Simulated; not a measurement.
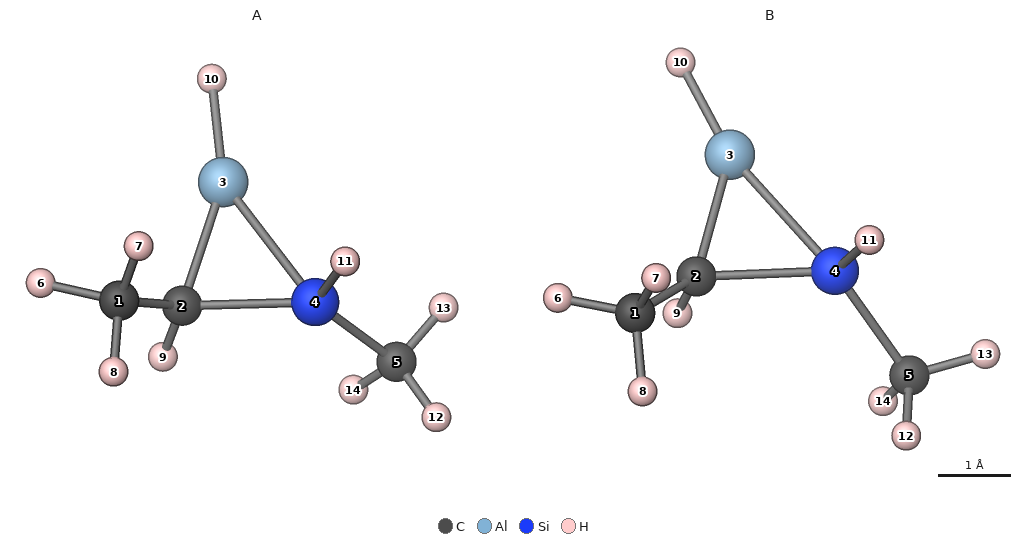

Two geometries of C3H9AlSi (coarse preliminary run), drawn at one scale. One is the start of a relaxation, the other its converged end. The picture is a ball-and-stick view, seen at a tilt.

All numbers below come from RKS PBE-D4/def2-SVP. (force threshold 0.03 eV/Å; at most 200 steps)

Which of the two is the end point?

Answer. Structure B is the relaxed one. The start comes from a force field. H13 moves most after the best rigid fit: 0.86 Å. Largest moves by element: H 0.86 Å, Si 0.60 Å, Al 0.43 Å, C 0.41 Å. Some distances before and after: C1–H6 1.185 → 1.111 Å, Si4–C5 1.827 → 1.898 Å, C2–H9 1.079 → 1.130 Å, C5–H13 1.067 → 1.109 Å. Among the angles between lasting bonds that change: Al3–Si4–C5 111.5° → 138.8°, C1–C2–Al3 114.3° → 139.8°, Al3–C2–H9 114.7° → 93.3°. The energy falls by 1.052 eV in 14 accepted moves (15 points after the start). Largest force component: 2.9 eV/Å at the start, 0.0093 eV/Å at the end. The line search rejected the trial step at point 13 of the run, counted from 0.

Time and hardware: the run behind this (14 atoms in its input) needed 27 s on 4 threads of Arm Neoverse V1. Launch command: `dft run in.yaml --threads 4 --pin off --events-out ev --progress --plain --max-ram 10444MiB`. The host was shared with other jobs. The program was a development build.
